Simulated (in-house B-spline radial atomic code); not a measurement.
The neptunium ion Np⁴⁺ in the configuration [Rn] 5f3 (high spin). All numbers are computed, not measured: scalar-relativistic (spin-free one-electron X2C) exchange-only LDA (Slater), spin-polarised, spherical fractional occupations, Fermi nucleus, basis-set limit (an in-house B-spline radial code). Radial functions and radii carry no picture-change correction.

```
Z = 93
electrons = 89.0
configuration = [Rn] 5f3
hamiltonian = x2c
method = lda,
spin_polarised = True
nucleus = fermi
rms_radius = 5.743554869145866
mass_number = 237
atomic_mass = 237.04817164
speed_of_light = 137.035999084
```

Wanted: the number of electrons inside radius r (solid) and the radial density 4πr²ρ (dashed).

The count levels off at 89 electrons. Half of them lie within 0.324 bohr, 90 % within 1.24 bohr and 99 % within 2.36 bohr. The radial density has minima at 0.017, 0.074 and 0.20 bohr, where the count stands at 2.0, 11.0 and 30.1; these part the shells that the density resolves.

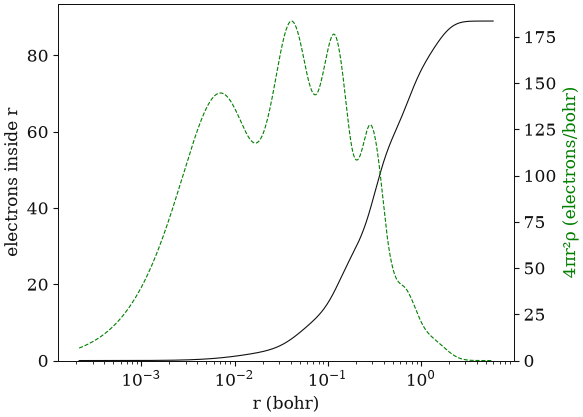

Time and hardware: a run of the calculation behind this took 0.37 s of wall time on one thread (processor not recorded).
